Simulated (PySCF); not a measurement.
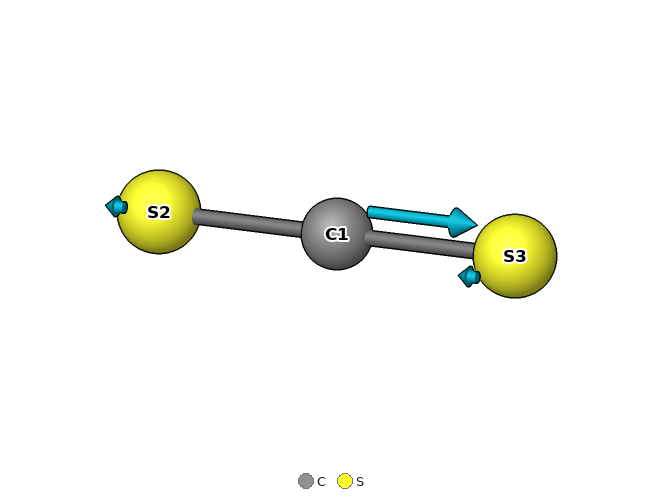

The arrows show one normal mode. Harmonic vibrations computed with RKS-based PBE0, C def2-TZVP, S def2-TZVP; non-relativistic; density fitting (PySCF 2.14.0) at a stationary point of the same level.

> What kind of motion is it?

Mostly out-of-phase stretching of 2 C–S bonds.

> Estimate its harmonic wavenumber.

1598 cm⁻¹, symmetry σu+ in D∞h, infrared intensity 695 km/mol; it is mode 4 of 4 counted from the lowest.

Run time: the PySCF run behind this (3 atoms in its input) took 13 s of wall time on 2 threads of Arm Neoverse V1. The host was shared, so the time is rough.
